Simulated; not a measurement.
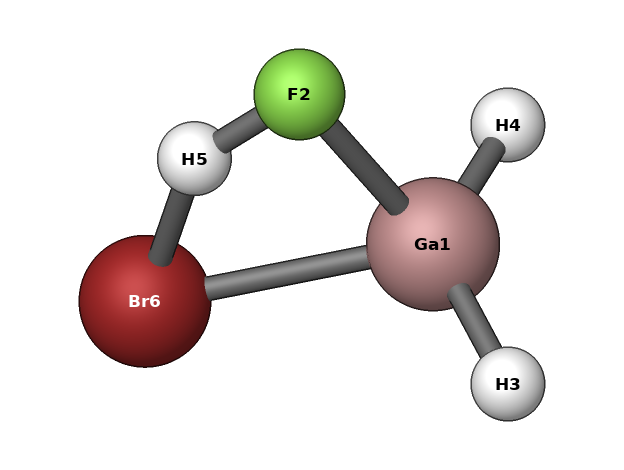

The questions are on Mulliken charges. Geometry: start. Properties computed with RKS PBE0-D4/def2-SVP.

Q: Which atom carries the highest charge (most positive or least negative)?

A: Ga1 (0.47 e).

Q: And the lowest?

A: F2 (−0.30 e).

Give the Mulliken charges atom by atom.

| atom | value (e) |
| --- | --- |
| Ga1 | 0.47 |
| F2 | −0.30 |
| H3 | −0.10 |
| H4 | −0.10 |
| H5 | 0.31 |
| Br6 | −0.27 |

Mulliken values depend strongly on the basis set and can even reverse the polarity of a bond.

Run time: the PBE0-D4/def2-SVP run behind this (6 atoms in its input) took 66 s (wall time) on 4 threads of Intel Xeon at 2.5 GHz. The host was shared, and the program was a development build.
